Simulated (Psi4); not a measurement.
# Optimise calculation of PO

PO (Phosphorus monoxide), multiplicity 2, SMILES O=[P], computed with MP2/6-31G, UHF (Psi4 1.11).

The run did not end well. The geometry comes from this level: GFN2-xTB.

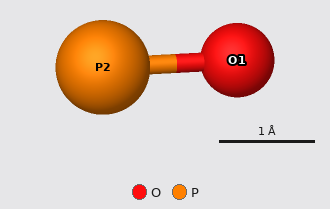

The structure (ball-and-stick view, seen at a tilt; atoms are numbered from 1 in the order of the input).

Outcome

```tsv
quantity	value
outcome	not converged
hardware	1 thread of Intel Xeon (Granite Rapids), 192 GiB of memory available, shared host
wall time	2 s
peak memory	0.2 GiB
```

The run did not converge: “Could not converge SCF iterations in 100 iterations.” Its last values are not results. The record of the run, not the program, notes: occupations held by overlap or a lasting level shift; may not be the lowest state.

Input file (input.inp)
```
memory 1600 MB

molecule {
  0 2
  O      0.00000000     0.00000000     0.00000000
  P      0.00000000     0.00000000     2.74972159
  units bohr
  symmetry c1
}

set basis 6-31G
set reference uhf
set puream true
set scf_type df
set num_frozen_docc 6
set g_convergence gau_tight
set geom_maxiter 50
set maxiter 100
set mom_start 5

opt("mp2")
```

Launch command:
```bash
psi4 -n 1 input.inp input.out
```

The program's output
```
Psi4 1.11 release

gradient() will perform analytic gradient computation.
    For method 'MP2', SCF Algorithm Type (re)set to DISK_DF.

   => Loading Basis Set <=

    Name: 6-31G
    Role: ORBITAL
    Keyword: BASIS

         ---------------------------------------------------------
                                   SCF
                              UHF Reference
                        1 Threads,   1525 MiB Core
         ---------------------------------------------------------

  ==> Geometry <==

    Molecular point group: c1
    Full point group: C_inf_v

    Geometry (in Bohr), charge = 0, multiplicity = 2:

       Center              X                  Y                   Z               Mass
    ------------   -----------------  -----------------  -----------------  -----------------
         O            0.000000000000     0.000000000000    -1.813319604112    15.994914619570
         P            0.000000000000     0.000000000000     0.936401985888    30.973761998420

  Running in c1 symmetry.

  Rotational constants: A = ************  B =      0.75483  C =      0.75483 [cm^-1]
  Rotational constants: A = ************  B =  22629.23785  C =  22629.23785 [MHz]
  Nuclear repulsion =   43.640781829116015

  Charge       = 0
  Multiplicity = 2
  Electrons    = 23
  Nalpha       = 12
  Nbeta        = 11

  ==> Algorithm <==

  SCF Algorithm Type is DISK_DF.
  DIIS enabled.
  MOM enabled.
  Fractional occupation disabled.
  Guess Type is SAD.
  Energy threshold   = 1.00e-10
  Density threshold  = 1.00e-10
  Integral threshold = 1.00e-12

  ==> Primary Basis <==

  Basis Set: 6-31G
    Blend: 6-31G
    Number of shells: 12
    Number of basis functions: 22
    Number of Cartesian functions: 22
    Spherical Harmonics?: true
    Max angular momentum: 1

   => Loading Basis Set <=

    Name: (6-31G AUX)
    Role: JKFIT
    Keyword: DF_BASIS_SCF

  ==> Integral Setup <==

  ==> DiskDFJK: Density-Fitted J/K Matrices <==

    J tasked:                  Yes
    K tasked:                  Yes
    wK tasked:                  No
    Integrals threads:           1
    Memory [MiB]:             1144
    Algorithm:                Core
    Integral Cache:           SAVE
    Schwarz Cutoff:          1E-12
    Fitting Condition:       1E-10

   => Auxiliary Basis Set <=

  Basis Set: (6-31G AUX)
    Blend: CC-PVDZ-JKFIT
    Number of shells: 60
    Number of basis functions: 182
    Number of Cartesian functions: 211
    Spherical Harmonics?: true
    Max angular momentum: 3

  Minimum eigenvalue in the overlap matrix is 6.3184209080E-02.
  Reciprocal condition number of the overlap matrix is 2.0511515602E-02.
    Using symmetric orthogonalization.

  ==> Pre-Iterations <==

  SCF Guess: Superposition of Atomic Densities via on-the-fly atomic UHF (no occupation information).

   -------------------------
    Irrep   Nso     Nmo
   -------------------------
     A         22      22
   -------------------------
    Total      22      22
   -------------------------

  ==> Iterations <==

                           Total Energy        Delta E     RMS |[F,P]|

   @DF-UHF iter SAD:  -414.84465580826065   -4.14845e+02   0.00000e+00
   @DF-UHF iter   1:  -415.35596880859083   -5.11313e-01   1.92159e-02 ADIIS/DIIS
   @DF-UHF iter   2:  -415.35524198160323    7.26827e-04   2.15299e-02 ADIIS/DIIS
   @DF-UHF iter   3:  -415.44476969451546   -8.95277e-02   1.13320e-03 ADIIS/DIIS
   @DF-UHF iter   4:  -415.44547397494068   -7.04280e-04   4.38370e-04 ADIIS/DIIS
   @DF-UHF iter   5:  -415.44559726269915   -1.23288e-04   1.40577e-04 ADIIS/DIIS/MOM
   @DF-UHF iter   6:  -415.44562901202630   -3.17493e-05   9.70641e-05 DIIS/MOM
   @DF-UHF iter   7:  -415.44564697852110   -1.79665e-05   9.39570e-05 DIIS/MOM
   @DF-UHF iter   8:  -415.44566232999591   -1.53515e-05   9.43628e-05 DIIS/MOM
   @DF-UHF iter   9:  -415.44563140254775    3.09274e-05   9.31670e-05 DIIS/MOM
[... 81 lines of further cycles ...]
   @DF-UHF iter  91:  -415.44557966087575    4.10614e-05   4.11071e-04 ADIIS/DIIS/MOM
   @DF-UHF iter  92:  -415.44588786197249   -3.08201e-04   2.55573e-04 ADIIS/DIIS/MOM
   @DF-UHF iter  93:  -415.44529958056484    5.88281e-04   4.87844e-04 ADIIS/DIIS/MOM
   @DF-UHF iter  94:  -415.44514644106960    1.53139e-04   5.95360e-04 ADIIS/DIIS/MOM
   @DF-UHF iter  95:  -415.44476728395779    3.79157e-04   8.18331e-04 ADIIS/DIIS/MOM
   @DF-UHF iter  96:  -415.44525685974730   -4.89576e-04   5.02502e-04 ADIIS/DIIS/MOM
   @DF-UHF iter  97:  -415.44536534540447   -1.08486e-04   4.23962e-04 ADIIS/DIIS/MOM
   @DF-UHF iter  98:  -415.44543619378084   -7.08484e-05   3.95411e-04 ADIIS/DIIS/MOM
   @DF-UHF iter  99:  -415.44538906077383    4.71330e-05   3.87852e-04 ADIIS/DIIS/MOM
   @DF-UHF iter 100:  -415.44547210868905   -8.30479e-05   3.48339e-04 ADIIS/DIIS/MOM

PsiException: Could not converge SCF iterations in 100 iterations.

  Failed to converge.

psi4.driver.p4util.exceptions.SCFConvergenceError: Could not converge SCF iterations in 100 iterations.

Printing out the relevant lines from the Psithon --> Python processed input file:
    core.set_global_option("NUM_FROZEN_DOCC", 6)
    core.set_global_option("G_CONVERGENCE", "gau_tight")
    core.set_global_option("GEOM_MAXITER", 50)
    core.set_global_option("MAXITER", 100)
    core.set_global_option("MOM_START", 5)
--> opt("mp2")

!-------------------------------------------------------!
!                                                       !
!  Could not converge SCF iterations in 100 iterations. !
!                                                       !
!-------------------------------------------------------!

    Psi4 run time: 0:00:01.20
```
